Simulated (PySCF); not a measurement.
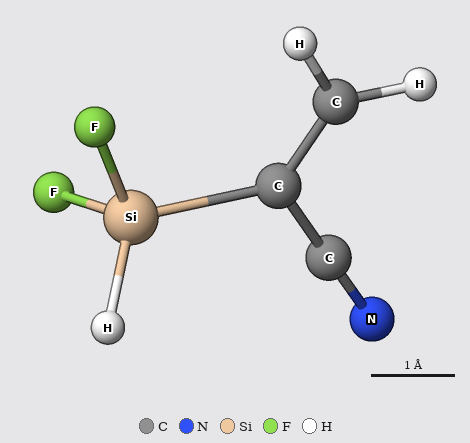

Figure 1. The structure as given in the input (ball-and-stick view, seen at a tilt). Bond lengths as drawn: C–C 1.32 to 1.40 Å, C–H 1.07 to 1.10 Å, C–N 1.19 Å, C–Si 1.89 Å, F–Si 1.58 to 1.60 Å and H–Si 1.46 Å.

# Run report: C₃H₃F₂NSi, geometry relaxation

C₃H₃F₂NSi, computed with PBE0-D3(BJ)/def2-SVP geometry optimisation, gas phase (PySCF 2.14.0).

It belongs to a series of runs on one base structure; here: constitutional isomer.

**Log**
```
step   0  E = -659.24724088  max force = 0.075841
step   1  E = -659.25297621  max force = 0.008043
step   2  E = -659.25382058  max force = 0.003856
step   3  E = -659.25407358  max force = 0.002185
step   4  E = -659.25420659  max force = 0.002479
step   5  E = -659.25426695  max force = 0.000986
step   6  E = -659.25430414  max force = 0.000943
step   7  E = -659.25433816  max force = 0.001009
step   8  E = -659.25436420  max force = 0.001923
step   9  E = -659.25438979  max force = 0.001423
step  10  E = -659.25441381  max force = 0.000439
step  11  E = -659.25442239  max force = 0.000613
step  12  E = -659.25443163  max force = 0.000640
step  13  E = -659.25443400  max force = 0.000272
optimisation converged
```

**Trajectory as extended XYZ (Å, eV, eV/Å), 10 of the 14 frames kept, from step=0 to step=13**
```
10
Properties=species:S:1:pos:R:3:forces:R:3 step=0 energy=-17939.03115
C     0.5585    1.3897   -0.4210   -1.2769   1.9106  -0.6871
C     0.4399    0.1548    0.0198   -0.9161  -1.3881   0.4289
C     1.5970   -0.5393    0.3863    3.8999  -2.2722   1.3089
N     2.5834   -1.1194    0.7099   -2.7401   1.4834  -0.8726
Si   -1.1893   -0.7816    0.1835    0.1650   0.9067  -0.1067
F    -2.3506    0.2391   -0.2397   -0.2637   0.4818   0.1101
F    -1.2597   -1.9062   -0.9298    0.1839  -0.9041  -0.5833
H    -0.3239    1.9795   -0.7101    0.0333  -0.2157   0.0463
H     1.4871    1.9215   -0.5053    0.8324   0.1273  -0.0237
H    -1.4922   -1.3591    1.4853    0.0823  -0.1298   0.3793
10
Properties=species:S:1:pos:R:3:forces:R:3 step=1 energy=-17939.18722
C     0.5408    1.4398   -0.4399   -0.3178   0.3929  -0.0518
C     0.4740    0.1812    0.0116   -0.2846  -0.4136   0.0990
C     1.6012   -0.5931    0.4043    0.2096  -0.0962   0.0960
N     2.4204   -1.3309    0.7674    0.0763   0.0597  -0.0269
Si   -1.1500   -0.7499    0.1698    0.0131   0.3379  -0.3354
F    -2.3191    0.2844   -0.2301   -0.0538   0.1504   0.0882
F    -1.1945   -1.9054   -0.9437    0.0723  -0.1995  -0.0241
H    -0.3715    1.9788   -0.7153   -0.0257  -0.1025   0.0049
H     1.4682    2.0015   -0.5355    0.2803  -0.0576  -0.0057
H    -1.4189   -1.3271    1.4903    0.0303  -0.0715   0.1559
10
Properties=species:S:1:pos:R:3:forces:R:3 step=3 energy=-17939.21708
C     0.5218    1.4170   -0.4328    0.1051  -0.0389   0.0010
C     0.4605    0.1472    0.0101    0.1070  -0.0074  -0.0004
C     1.6248   -0.5893    0.4015   -0.1124   0.0434  -0.0233
N     2.5046   -1.2603    0.7513    0.0265   0.0403  -0.0219
Si   -1.1727   -0.7407    0.1536   -0.0289  -0.0317   0.0638
F    -2.3133    0.3452   -0.1979    0.0187  -0.0245  -0.0053
F    -1.2400   -1.9117   -0.9487   -0.0423   0.0297   0.0064
H    -0.3877    1.9525   -0.7187   -0.0044  -0.0200   0.0149
H     1.4771    1.9452   -0.5251   -0.0510   0.0033   0.0016
H    -1.4245   -1.3260    1.4856   -0.0183   0.0058  -0.0369
10
Properties=species:S:1:pos:R:3:forces:R:3 step=4 energy=-17939.22070
C     0.5232    1.4031   -0.4349   -0.0056  -0.1080   0.0383
C     0.4636    0.1321    0.0071    0.1275   0.0372  -0.0011
C     1.6389   -0.5870    0.3936   -0.0945   0.0098  -0.0173
N     2.5447   -1.2267    0.7344    0.0291   0.0090  -0.0097
Si   -1.1792   -0.7391    0.1581    0.0062  -0.0560   0.0527
F    -2.3025    0.3676   -0.1812   -0.0036  -0.0069  -0.0185
F    -1.2773   -1.9058   -0.9468   -0.0339   0.0388   0.0005
H    -0.3962    1.9249   -0.7126    0.0215   0.0571  -0.0145
H     1.4750    1.9366   -0.5251   -0.0455   0.0146  -0.0188
H    -1.4397   -1.3266    1.4863   -0.0013   0.0045  -0.0116
10
Properties=species:S:1:pos:R:3:forces:R:3 step=6 energy=-17939.22335
C     0.5194    1.3877   -0.4395   -0.0027  -0.0132  -0.0113
C     0.4701    0.1179    0.0053   -0.0485   0.0076   0.0072
C     1.6527   -0.5919    0.3749    0.0400  -0.0058  -0.0037
N     2.5838   -1.2048    0.6972   -0.0115  -0.0116  -0.0079
Si   -1.1821   -0.7383    0.1774    0.0100   0.0050  -0.0044
F    -2.2906    0.3894   -0.1417   -0.0131   0.0096   0.0089
F    -1.3293   -1.8864   -0.9406   -0.0013   0.0001  -0.0013
H    -0.4004    1.9150   -0.7063    0.0010   0.0051   0.0038
H     1.4662    1.9245   -0.5492    0.0109   0.0066  -0.0028
H    -1.4393   -1.3338    1.5014    0.0152  -0.0035   0.0114
10
Properties=species:S:1:pos:R:3:forces:R:3 step=7 energy=-17939.22428
C     0.5199    1.3843   -0.4467   -0.0166   0.0426  -0.0228
C     0.4718    0.1164    0.0021   -0.0434  -0.0229   0.0042
C     1.6548   -0.6002    0.3572    0.0519   0.0101  -0.0026
N     2.5875   -1.2165    0.6680   -0.0177  -0.0143  -0.0087
Si   -1.1817   -0.7332    0.1928   -0.0090   0.0250  -0.0135
F    -2.2913    0.3998   -0.1061    0.0071  -0.0014   0.0237
F    -1.3530   -1.8709   -0.9322    0.0058  -0.0147   0.0023
H    -0.4030    1.9125   -0.7017    0.0034   0.0018   0.0043
H     1.4639    1.9234   -0.5717    0.0114  -0.0236   0.0070
H    -1.4183   -1.3363    1.5173    0.0071  -0.0025   0.0062
10
Properties=species:S:1:pos:R:3:forces:R:3 step=9 energy=-17939.22569
C     0.5185    1.3832   -0.4683   -0.0177   0.0732  -0.0083
C     0.4699    0.1180   -0.0129    0.0124  -0.0368  -0.0099
C     1.6548   -0.6186    0.2955    0.0093   0.0249  -0.0105
N     2.5837   -1.2575    0.5700   -0.0050  -0.0073  -0.0049
Si   -1.1798   -0.7198    0.2390   -0.0262   0.0197  -0.0041
F    -2.2974    0.4195   -0.0020    0.0275  -0.0126   0.0187
F    -1.4038   -1.8433   -0.8908    0.0112  -0.0202   0.0092
H    -0.4060    1.9254   -0.6862    0.0020  -0.0082   0.0015
H     1.4639    1.9101   -0.6323    0.0014  -0.0377   0.0115
H    -1.3531   -1.3378    1.5670   -0.0149   0.0049  -0.0030
10
Properties=species:S:1:pos:R:3:forces:R:3 step=10 energy=-17939.22634
C     0.5131    1.3862   -0.4750    0.0055  -0.0134   0.0226
C     0.4667    0.1188   -0.0236    0.0205   0.0056  -0.0095
C     1.6565   -0.6222    0.2556   -0.0174  -0.0010  -0.0127
N     2.5858   -1.2701    0.5061    0.0046   0.0040  -0.0013
Si   -1.1784   -0.7161    0.2628    0.0064  -0.0176   0.0049
F    -2.2967    0.4238    0.0357   -0.0051   0.0026  -0.0057
F    -1.4161   -1.8506   -0.8535    0.0010   0.0019   0.0076
H    -0.4102    1.9373   -0.6723   -0.0024  -0.0011  -0.0017
H     1.4632    1.8986   -0.6535   -0.0046   0.0098  -0.0057
H    -1.3333   -1.3263    1.5967   -0.0085   0.0093   0.0014
10
Properties=species:S:1:pos:R:3:forces:R:3 step=12 energy=-17939.22683
C     0.5001    1.3901   -0.4763    0.0070  -0.0329   0.0145
C     0.4669    0.1172   -0.0392   -0.0063   0.0167   0.0062
C     1.6635   -0.6298    0.1859   -0.0068  -0.0184  -0.0073
N     2.5989   -1.2843    0.3924    0.0089   0.0073   0.0034
Si   -1.1707   -0.7137    0.3000    0.0124  -0.0096  -0.0046
F    -2.2929    0.4207    0.0649   -0.0139   0.0041  -0.0072
F    -1.4220   -1.8780   -0.7819   -0.0019   0.0038  -0.0021
H    -0.4285    1.9449   -0.6338   -0.0017   0.0046  -0.0020
H     1.4451    1.9004   -0.6842   -0.0041   0.0205  -0.0069
H    -1.3098   -1.2881    1.6512    0.0063   0.0039   0.0060
10
Properties=species:S:1:pos:R:3:forces:R:3 step=13 energy=-17939.22689
C     0.4958    1.3910   -0.4745    0.0028  -0.0140   0.0047
C     0.4673    0.1168   -0.0415   -0.0068   0.0084   0.0059
C     1.6659   -0.6298    0.1740    0.0015  -0.0128  -0.0036
N     2.6044   -1.2821    0.3731    0.0019   0.0070   0.0016
Si   -1.1682   -0.7153    0.3048    0.0046  -0.0016  -0.0038
F    -2.2935    0.4154    0.0644   -0.0054  -0.0008  -0.0024
F    -1.4188   -1.8866   -0.7695   -0.0009   0.0015  -0.0019
H    -0.4351    1.9441   -0.6247   -0.0019   0.0029  -0.0013
H     1.4374    1.9058   -0.6875   -0.0016   0.0094  -0.0022
H    -1.3046   -1.2800    1.6605    0.0060   0.0000   0.0030
```

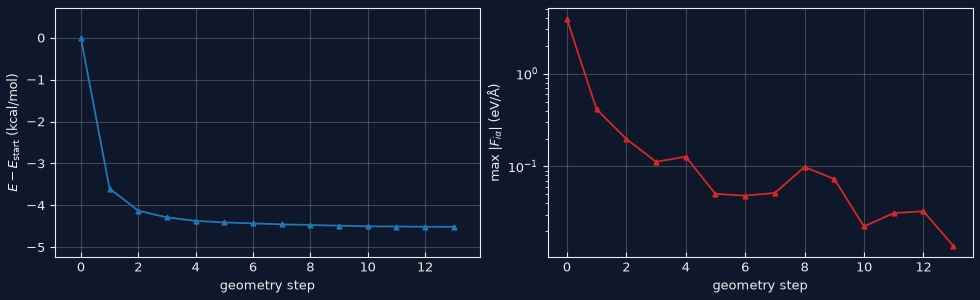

Figure 2. Progress of the relaxation, step by step (steps are counted from 0).

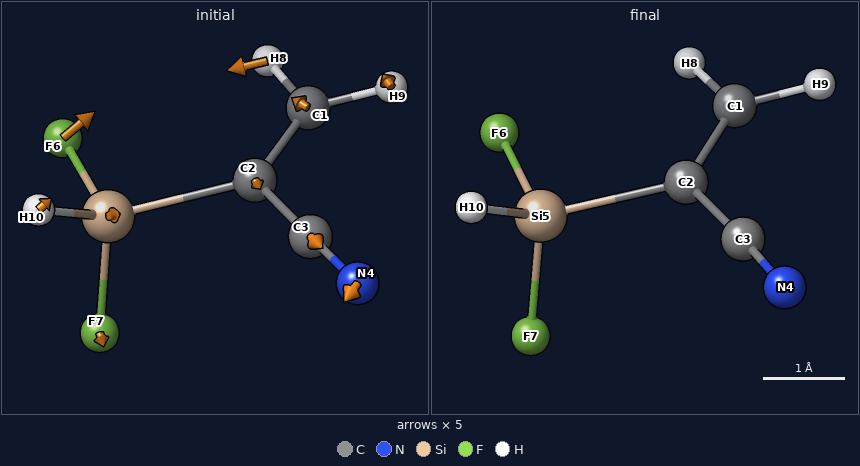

Figure 3. Before (left) and after (right) the relaxation, at one scale (ball-and-stick view, seen at a tilt). The orange arrows give the displacements, magnified 5 times. Over 13 geometry steps the energy falls by 4.51 kcal/mol. Largest force component: 3.9 eV/Å at the start, 0.014 eV/Å at the end. The largest moves after the best rigid fit, 0.11 Å, are those of F6 and H8. Largest moves by element: F 0.11 Å, H 0.11 Å, N 0.07 Å, C 0.06 Å, Si 0.04 Å. Among the contacts that change: C2–C3 1.398 → 1.428 Å, C1–C2 1.317 → 1.346 Å, C3–N4 1.189 → 1.160 Å, Si5–F7 1.584 → 1.609 Å. Among the angles that change: C1–C2–Si5 124.9° → 120.0°, F6–Si5–F7 103.5° → 107.6°, H8–C1–H9 114.1° → 117.9°. (Atoms are counted from 1 in the order of the input.)

This output came from the following input.

**Input file**
```
{"job": {"xc": "PBE0", "basis": "def2-SVP", "d3": "d3bj", "grid": 1, "shake": 0.01, "kind": "geom"}, "charge": 0, "multiplicity": 1}
C      0.558510     1.389730    -0.421000
C      0.439940     0.154830     0.019770
C      1.597040    -0.539260     0.386340
N      2.583440    -1.119440     0.709950
Si    -1.189270    -0.781600     0.183520
F     -2.350580     0.239070    -0.239740
F     -1.259690    -1.906190    -0.929780
H     -0.323900     1.979520    -0.710100
H      1.487110     1.921540    -0.505340
H     -1.492180    -1.359140     1.485320
```

The first line tells a small driver script what to run in PySCF; the rest is the geometry in Å.

Launched with:
```bash
OMP_NUM_THREADS=1 python <driver script> task.json out
```

**Key numbers**

| quantity | value |
| --- | --- |
| outcome | converged |
| total energy | −659.254434 hartree |
| dipole moment | 3.08 D |
| point group | C1 |
| hardware | 1 CPU thread, shared host |
| wall time | 67 s |
| peak memory | 0.5 GiB |

Hardware: one thread of Arm Neoverse V1. The machine was shared with other jobs.
